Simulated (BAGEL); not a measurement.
# B3LYP/cc-pVTZ (density fitting with qzvpp-jkfit) run of LiF (SMILES [Li][F])

Aim: the energy change on altering one bond length of LiF at B3LYP/cc-pVTZ (density fitting with qzvpp-jkfit), from 2 runs. 

The results are computed with BAGEL 1.2.2.

1 further run of the same task is left out (set aside as unsound or not needed).

### 1 The molecule

LiF has 2 atoms, charge 0, and is taken as a singlet. SMILES: `[Li][F]`. Geometry: relaxed at PBE0-D4/def2-TZVP.

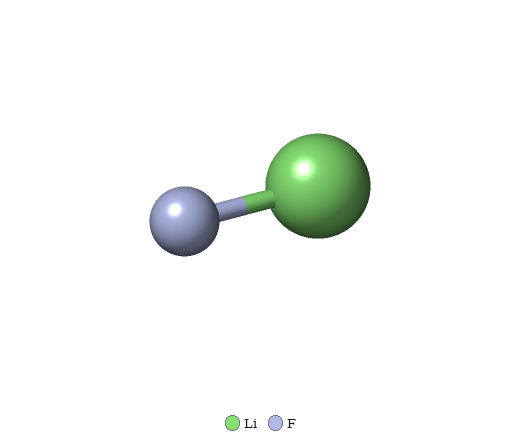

The structure, seen from a chosen angle (lithium green, fluorine light blue).

### 2 A single-point energy at B3LYP/cc-pVTZ (density fitting with qzvpp-jkfit)

calc.json reads:

```json
{ "bagel": [

{
  "title": "molecule",
  "basis": "cc-pvtz.json",
  "df_basis": "qzvpp-jkfit",
  "angstrom": true,
  "geometry": [
    { "atom": "Li", "xyz": [      -0.664430,       0.218370,      -0.344950 ] },
    { "atom": "F", "xyz": [       0.664430,      -0.218370,       0.344950 ] }
  ]
},

{ "title": "ks", "xc_func": "b3lyp", "charge": 0 },

{ "title": "print", "file": "orbitals.molden", "orbitals": true }

]}
```

The basis set cc-pVTZ is read from a file made from the Basis Set Exchange's data (not shown).

Command:

```sh
BAGEL_NUM_THREADS=1 BAGEL calc.json > calc.out
```

The log of the run:

```text
* using 1 threads per process

  ===============================================================
  ===============================================================

  *** Geometry ***

  { "atom" : "Li", "xyz" : [     -1.255591,      0.412659,     -0.651861 ] },
  { "atom" : "F", "xyz" : [      1.255591,     -0.412659,      0.651861 ] },

  Number of auxiliary basis functions:      128

  Since a DF basis is specified, we compute 2- and 3-index integrals:
    o Being stored without compression. Storage requirement is 0.004 GB

  Number of basis functions:       60
  Number of electrons      :       12

    * METHOD: MOLECULE                             0.02

  *** Kohn-Sham DFT ***

    * Removing 1897 points whose weight is below 1.00e-10
    * Grid points: 27915

  === Nuclear Repulsion ===
     9.1607699988

       - DIIS with orbital gradients will be used.

  === KS iteration (b3lyp / cc-pvtz.json) ===
      0        -92.61366430          0.14680473           0.04
      1        -86.34423462          0.10830802           0.04
      2        -99.82915495          0.12498400           0.03
      3       -105.86021389          0.07316050           0.03
      4       -106.51566948          0.06093983           0.03
      5       -107.04499818          0.04381345           0.03
      6       -107.44871393          0.01146309           0.03
      7       -107.47137072          0.00228085           0.03
      8       -107.47217016          0.00014589           0.03
      9       -107.47217362          0.00001009           0.03
     10       -107.47217364          0.00000190           0.03
     11       -107.47217364          0.00000008           0.03
     12       -107.47217364          0.00000000           0.03
    * SCF iteration converged.

    * Permanent dipole moment:
           (    2.043266,    -0.671536,     1.060795) a.u.

    * METHOD: KS                                   0.52

    * METHOD: PRINT                                0.01

  ===============================================================
```

Run time: 0.7 s. Hardware: 1 thread of Arm Neoverse V2, shared host.

### 3 The distorted shape, same level

input.json reads:

```json
{ "bagel" : [

{
  "title" : "molecule",
  "basis" : "cc-pvtz.json",
  "df_basis" : "qzvpp-jkfit",
  "angstrom" : true,
  "geometry" : [
    { "atom" : "Li", "xyz" : [   -0.863741,    0.283875,   -0.448426 ] },
    { "atom" : "F", "xyz" : [    0.664430,   -0.218370,    0.344950 ] }
  ]
},
{ "title" : "ks", "xc_func" : "b3lyp" },
{ "title" : "print", "file" : "orbitals.molden", "orbitals" : true }

]}
```

The basis set cc-pVTZ is read from a file made from the Basis Set Exchange's data (not shown).

Command:

```sh
BAGEL_NUM_THREADS=1 BAGEL input.json > input.out
```

The log of the run:

```text
* using 1 threads per process

  ===============================================================
  ===============================================================

  *** Geometry ***

  { "atom" : "Li", "xyz" : [     -1.632234,      0.536446,     -0.847402 ] },
  { "atom" : "F", "xyz" : [      1.255591,     -0.412659,      0.651861 ] },

  Number of auxiliary basis functions:      128

  Since a DF basis is specified, we compute 2- and 3-index integrals:
    o Being stored without compression. Storage requirement is 0.004 GB

  Number of basis functions:       60
  Number of electrons      :       12

    * METHOD: MOLECULE                             0.02

  *** Kohn-Sham DFT ***

    * Removing 1712 points whose weight is below 1.00e-10
    * Grid points: 28100

  === Nuclear Repulsion ===
     7.9659802109

       - DIIS with orbital gradients will be used.

  === KS iteration (b3lyp / cc-pvtz.json) ===
      0        -92.58964246          0.14535057           0.04
      1        -86.37718960          0.10787779           0.04
      2        -99.84245674          0.12337630           0.03
      3       -105.85213869          0.07223044           0.03
      4       -106.51614382          0.06000975           0.03
      5       -106.99411790          0.04512149           0.03
      6       -107.41627707          0.01572762           0.03
      7       -107.45970256          0.00406723           0.03
      8       -107.46237988          0.00014621           0.03
      9       -107.46238385          0.00002542           0.03
     10       -107.46238395          0.00000693           0.03
     11       -107.46238396          0.00000012           0.03
     12       -107.46238396          0.00000001           0.03
    * SCF iteration converged.

    * Permanent dipole moment:
           (    2.353327,    -0.773439,     1.221769) a.u.

    * METHOD: KS                                   0.52

    * METHOD: PRINT                                0.01

  ===============================================================
```

Wall time 0.7 s (1 thread of Arm Neoverse V2, shared host).

### 4 What came out

Level: B3LYP/cc-pVTZ (density fitting with qzvpp-jkfit).

| quantity | value |
| --- | --- |
| first shape: total energy | -107.47217 Eh |
| first shape: dipole moment | 6.10 D |
| first shape: HOMO energy | -7.70 eV |
| first shape: LUMO energy | -1.36 eV |
| first shape: HOMO–LUMO gap | 6.34 eV |
| distorted shape: total energy | -107.46238 Eh |
| distorted shape: dipole moment | 7.02 D |
| distorted shape: HOMO energy | -7.06 eV |
| distorted shape: LUMO energy | -1.55 eV |
| distorted shape: HOMO–LUMO gap | 5.51 eV |
| energy change with the Li1–F2 bond stretched from 1.560 to 1.794 Å | 0.266 eV |

In words: With the Li1–F2 bond stretched from 1.560 to 1.794 Å the energy rises by 0.27 eV (6.1 kcal/mol). The first shape isn't relaxed at this level, so the change isn't measured from a minimum.
